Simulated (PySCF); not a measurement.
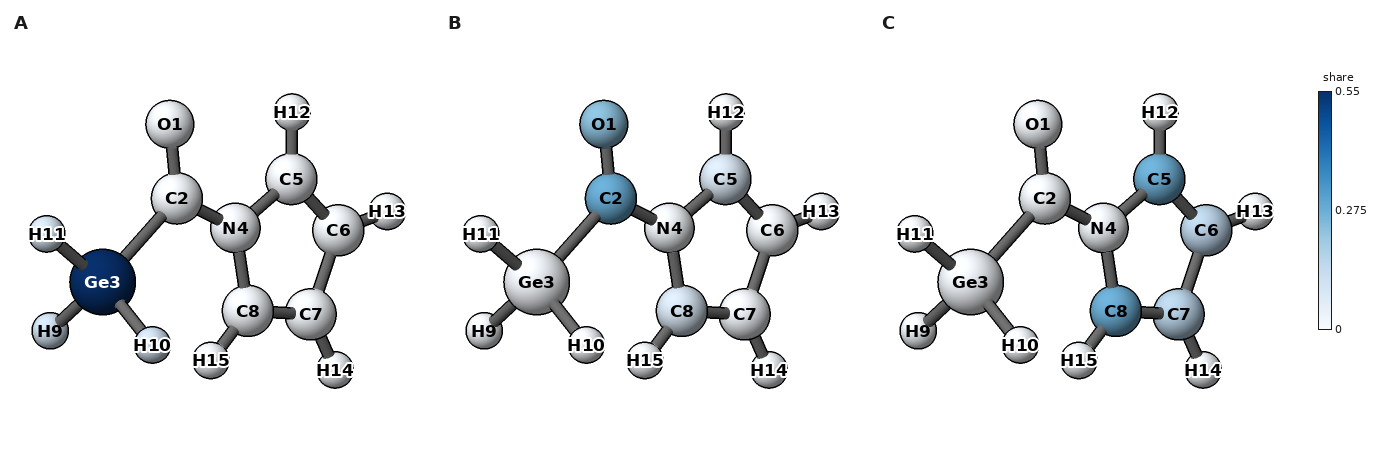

Each panel colours the atoms by their Löwdin share in one orbital (up to four of the largest shares; other atoms are shown as zero). The geometry was computed by an optimisation with GFN2-xTB. No frequency run is at hand to confirm it as a minimum. Computed with ωB97X-D/def2-SVPD (PySCF 2.14.0).

### The panels show the HOMO, LUMO, LUMO+1, in some order. Which is which?

A: LUMO+1, 1.66 eV; Ge3 0.55, H9 0.09, H10 0.09, H11 0.08
B: LUMO, 0.25 eV; C2 0.28, O1 0.23, C8 0.08, C5 0.07
C: HOMO, −8.69 eV; C8 0.27, C5 0.27, C7 0.15, C6 0.15

The geometry is semi-empirical. Around Ge such bond lengths and angles can be off by a tenth of an ångström or more and by several degrees, and values that hang on the shape move with them.

Run time: the TDDFT wB97X-D/def2-SVPD run behind this (15 atoms in its input) needed 71 s of wall time on one thread of Arm Neoverse V2, with a peak memory of 1 GiB. The host was shared, so the time is rough.
